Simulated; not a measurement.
# Geometry relaxation of WO4 (charge −2)

System: WO4, charge −2.
Method: RKS PBE0-D4/def2-SVPD.

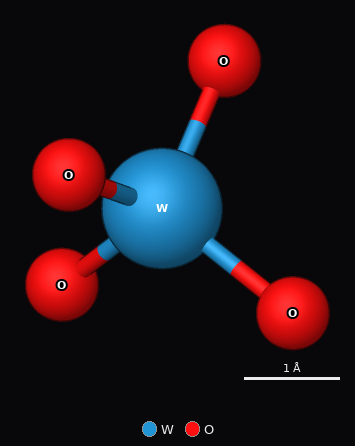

*The structure as given in the input (ball-and-stick view, seen at a tilt). Sticks mark near contacts.*

Bond lengths as drawn: O–W 1.82 Å.

## Input
```yaml
crystal:
  periodic: [false, false, false]
  atoms:
    - { symbol: W, position_ang: [3.3e-05, 0.000466, -9.4e-05] }
    - { symbol: O, position_ang: [0.01097, -0.019125, 1.817609] }
    - { symbol: O, position_ang: [1.710149, 0.010401, -0.616336] }
    - { symbol: O, position_ang: [-0.86499, 1.488323, -0.585351] }
    - { symbol: O, position_ang: [-0.856163, -1.480065, -0.615837] }
total_charge: -2
basis:
  gaussian: { orbitals: def2-SVPD }
hamiltonian:
  xc: pbe0
  dispersion: d4
output:
  forces: true
relax:
  f_tol: 0.003
  max_steps: 120
```

Machine: 1 thread of Arm Neoverse V1, 24 GiB of memory available, shared host.

Command:
```bash
dft run input.yaml --threads 1 --pin off --max-ram 2560MiB --backend cpu --events-out ev --progress --plain --runs-dir out
```

## Log
```
The last accepted step is kept in [file] (removed where the run ends without a failure and the disk answers)
Engine: dft, aarch64-unknown-linux-gnu
Functional definition: PBE0
  parameter a = 0.25
  parameter kappa = 0.804
  parameter beta = 0.06672455060314922
  exchange = (1 - a)*pbe_x(kappa = kappa, mu = beta*pi^2/3) + a*exact_x
  correlation = pbe_c(beta = beta)
1096 factors; their error is unknown
mean field evaluation 1: about -9992.5067 eV, gradient 7.0e1 eV
mean field evaluation 2: about -9900.2259 eV, gradient 2.4e2 eV
mean field evaluation 4: about -10003.3001 eV, gradient 1.9e0 eV
mean field evaluation 8: about -10003.2972 eV, gradient 1.4e-1 eV
mean field evaluation 16: about -10003.3773 eV, gradient 2.7e-5 eV
mean field -10003.37730937 eV, -367.6173355866 hartree, gradient 2.7e-5 eV, S^2 0.000000; 0 other end points of the search recorded, 0 dependent functions left out
the calculation of the forces begins
reference -10003.37734034 eV, -367.6173367250 hartree; 24, 24 occupied and 103, 103 virtual orbitals, 1096 factors
relax step   1: F+E_penalty+E_count = -10003.51949483 eV  Δ(F+E_penalty+E_count) = +0.000e0 eV  max|allowed force component| = 9.987e-1 eV/Å  Δτ_max = 0.0000 Å  (28 SCF iters, accepted)
these checks for a lower state are left out or cut short: starts, cluster_reference, orbital_swaps, neighbouring_geometries, increment
1096 factors; their error is unknown
mean field -10003.41923598 eV, -367.6188763612 hartree, gradient 2.1e-5 eV, S^2 0.000000; 0 other end points of the search recorded, 0 dependent functions left out
the calculation of the forces begins
reference -10003.41926676 eV, -367.6188774922 hartree; 24, 24 occupied and 103, 103 virtual orbitals, 1096 factors
relax step   2: F+E_penalty+E_count = -10003.56324595 eV  Δ(F+E_penalty+E_count) = -4.375e-2 eV  max|allowed force component| = 1.168e-1 eV/Å  Δτ_max = 0.0249 Å  (31 SCF iters, accepted)
these checks for a lower state are left out or cut short: starts, cluster_reference, orbital_swaps, neighbouring_geometries, increment
1096 factors; their error is unknown
mean field -10003.41997730 eV, -367.6189036042 hartree, gradient 8.7e-6 eV, S^2 0.000000; 0 other end points of the search recorded, 0 dependent functions left out
the calculation of the forces begins
reference -10003.42000810 eV, -367.6189047360 hartree; 24, 24 occupied and 103, 103 virtual orbitals, 1096 factors
relax step   3: F+E_penalty+E_count = -10003.56380370 eV  Δ(F+E_penalty+E_count) = -5.577e-4 eV  max|allowed force component| = 7.544e-3 eV/Å  Δτ_max = 0.0029 Å  (33 SCF iters, accepted)
these checks for a lower state are left out or cut short: starts, cluster_reference, orbital_swaps, neighbouring_geometries, increment
1096 factors; their error is unknown
mean field evaluation 32: about -10003.3519 eV, gradient 2.6e-1 eV
mean field -10003.41997706 eV, -367.6189035954 hartree, gradient 8.9e-6 eV, S^2 0.000000; 0 other end points of the search recorded, 0 dependent functions left out
the calculation of the forces begins
reference -10003.42000786 eV, -367.6189047271 hartree; 24, 24 occupied and 103, 103 virtual orbitals, 1096 factors
relax step   4: F+E_penalty+E_count = -10003.56380475 eV  Δ(F+E_penalty+E_count) = -1.047e-6 eV  max|allowed force component| = 3.054e-3 eV/Å  Δτ_max = 0.0001 Å  (33 SCF iters, accepted)
these checks for a lower state are left out or cut short: starts, cluster_reference, orbital_swaps, neighbouring_geometries, increment
1096 factors; their error is unknown
mean field -10003.41997652 eV, -367.6189035754 hartree, gradient 1.9e-5 eV, S^2 0.000000; 0 other end points of the search recorded, 0 dependent functions left out
the calculation of the forces begins
reference -10003.42000731 eV, -367.6189047071 hartree; 24, 24 occupied and 103, 103 virtual orbitals, 1096 factors
relax step   5: F+E_penalty+E_count = -10003.56380495 eV  Δ(F+E_penalty+E_count) = -2.050e-7 eV  max|allowed force component| = 1.785e-5 eV/Å  Δτ_max = 0.0001 Å  (21 SCF iters, accepted)
```

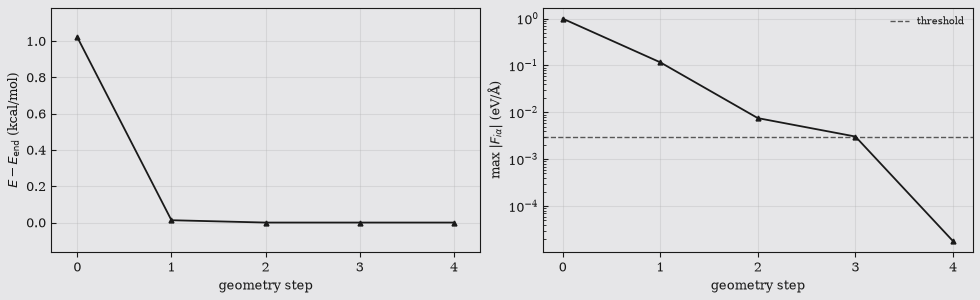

*Progress of the relaxation, step by step (the first geometry is step 0 here and step 1 in the log).*

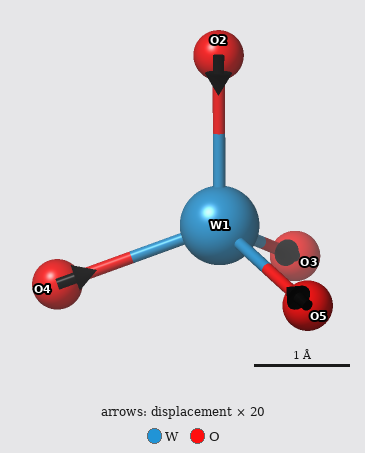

*The starting structure with the displacements as black arrows, magnified 20 times (ball-and-stick view, seen at a tilt). The two geometries are laid on each other by the best rigid fit.*

The largest moves after the best rigid fit, 0.022 Å, are those of O2, O3 and O4. W stays in place. Among the contacts that change: W1–O2 1.818 → 1.796 Å. The energy falls by 1.02 kcal/mol in 4 geometry steps. Largest force component: 1 eV/Å at the start, under 0.0001 eV/Å at the end. (Atoms are counted from 1 in the order of the input.)

```
1096 factors; their error is unknown
mean field -10003.41997652 eV, -367.6189035754 hartree, gradient 1.9e-5 eV, S^2 0.000000; 1 other end points of the search recorded, 0 dependent functions left out
the calculation of the forces begins
reference -10003.42000731 eV, -367.6189047071 hartree; 24, 24 occupied and 103, 103 virtual orbitals, 1096 factors
Total energy: -10003.56383575 eV, -367.6241903046 hartree
Atom 0 at    -0.000000     0.000000    -0.000002 Å, force     0.000001     0.000009     0.000017 eV/Å
Atom 1 at     0.010944    -0.018595     1.795860 Å, force     0.000002    -0.000007    -0.000018 eV/Å
Atom 2 at     1.689590     0.010833    -0.608894 Å, force     0.000005     0.000000     0.000002 eV/Å
Atom 3 at    -0.854190     1.470218    -0.578278 Å, force    -0.000003     0.000001    -0.000005 eV/Å
Atom 4 at    -0.846345    -1.462455    -0.608695 Å, force    -0.000005    -0.000003     0.000004 eV/Å
Dipole moment:    -0.000000     0.000000    -0.000001 e Å
```

## Trajectory as extended XYZ (Å, eV, eV/Å), 5 frames, from step=1 to step=5
```
5
Properties=species:S:1:pos:R:3:forces:R:3 step=1 energy=-10003.51950
W     0.0000    0.0005   -0.0001   -0.0010  -0.0127   0.0044
O     0.0110   -0.0191    1.8176   -0.0053   0.0140  -0.9987
O     1.7101    0.0104   -0.6163   -0.9375  -0.0008   0.3377
O    -0.8650    1.4883   -0.5854    0.4761  -0.8144   0.3203
O    -0.8562   -1.4801   -0.6158    0.4678   0.8138   0.3364
5
Properties=species:S:1:pos:R:3:forces:R:3 step=2 energy=-10003.56325
W     0.0000   -0.0004    0.0001    0.0011   0.0148  -0.0024
O     0.0110   -0.0183    1.7935    0.0003  -0.0042   0.1168
O     1.6873    0.0112   -0.6081    0.1091  -0.0031  -0.0390
O    -0.8528    1.4681   -0.5775   -0.0553   0.0914  -0.0362
O    -0.8455   -1.4606   -0.6081   -0.0551  -0.0989  -0.0392
5
Properties=species:S:1:pos:R:3:forces:R:3 step=3 energy=-10003.56380
W     0.0000    0.0002    0.0000   -0.0005  -0.0075   0.0017
O     0.0109   -0.0188    1.7958    0.0002   0.0019  -0.0018
O     1.6897    0.0106   -0.6089   -0.0011   0.0021   0.0001
O    -0.8544    1.4703   -0.5783    0.0009   0.0007   0.0000
O    -0.8462   -1.4624   -0.6086    0.0005   0.0028   0.0000
5
Properties=species:S:1:pos:R:3:forces:R:3 step=4 energy=-10003.56380
W     0.0000    0.0001    0.0000   -0.0002  -0.0031   0.0007
O     0.0109   -0.0187    1.7959    0.0001   0.0007  -0.0007
O     1.6896    0.0107   -0.6089   -0.0004   0.0009   0.0000
O    -0.8543    1.4703   -0.5783    0.0003   0.0003  -0.0001
O    -0.8463   -1.4624   -0.6086    0.0001   0.0011   0.0000
5
Properties=species:S:1:pos:R:3:forces:R:3 step=5 energy=-10003.56380
W     0.0000    0.0000    0.0000    0.0000   0.0000   0.0000
O     0.0109   -0.0186    1.7959    0.0000   0.0000   0.0000
O     1.6896    0.0108   -0.6089    0.0000   0.0000   0.0000
O    -0.8542    1.4702   -0.5783    0.0000   0.0000   0.0000
O    -0.8463   -1.4625   -0.6087    0.0000   0.0000   0.0000
```

## Results in brief

| quantity | value |
| --- | --- |
| outcome | converged |
| total energy | −10003.5638 eV |
| mean-field energy | −10003.4200 eV |
| largest force (length of the vector) at the end | under 0.001 eV/Å |
| wall time | 35 s |
| peak memory | 0.27 GiB |
